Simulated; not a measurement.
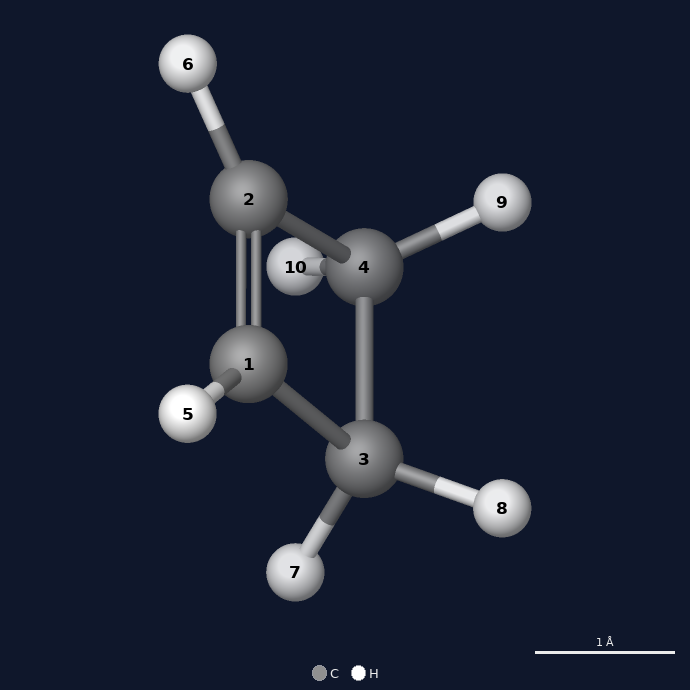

Source: calculation with the program.

Orthographic view with a scale bar. Geometry: a fixed input geometry, not necessarily a minimum.

Give an XYZ file in the frame of the picture: x to the right, y up, z towards the viewer, origin at the mean of the atomic positions.

```xyz
10
C4H6
C   -0.51  -0.23   0.99
C   -0.51   0.95   0.37
C    0.32  -0.92  -0.06
C    0.32   0.46  -0.79
H   -0.95  -0.59   1.93
H   -0.95   1.93   0.60
H   -0.18  -1.73  -0.61
H    1.31  -1.27   0.26
H    1.31   0.93  -0.90
H   -0.17   0.47  -1.78
```
